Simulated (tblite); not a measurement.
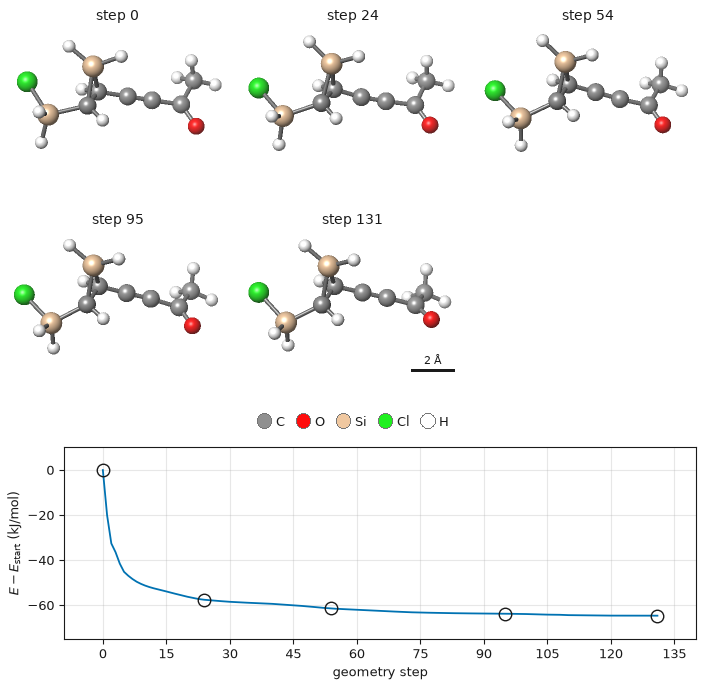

Frames of a relaxation of C6H9ClOSi2, marked on the history of the run. The picture is a ball-and-stick view, seen at a tilt.

These are results of GFN2-xTB geometry optimisation, gas phase (tblite 0.8.0), not measurements. 

> What happens along the run?

After 131 geometry steps the energy has fallen by 64.6 kJ/mol. The largest move after the best rigid fit is that of an H atom, 0.93 Å. By element the largest moves are H 0.93 Å, O 0.81 Å, C 0.50 Å, Si 0.39 Å, Cl 0.35 Å. Some distances before and after: Si–Si 3.077 → 3.380 Å, Cl–Si 2.099 → 2.024 Å, C–C 1.482 → 1.553 Å, C–C 1.469 → 1.404 Å. Among the angles between lasting bonds that change: Si–C–Si 110.7° → 127.2°, C–C–H 103.2° → 110.3°, Si–C–H 118.2° → 112.0°. Cost: 2.8 s on 1 thread of Arm Neoverse N1, with other jobs on the host. From step 0 to 24: Cl and H atoms move most (0.33 Å), energy −57.6 kJ/mol. From step 24 to 54: an H atom moves most (0.42 Å), energy −3.86 kJ/mol. From step 54 to 95: an H atom moves most (0.35 Å), energy −2.32 kJ/mol. From step 95 to 131: the O atom moves most (0.41 Å), energy −0.87 kJ/mol.
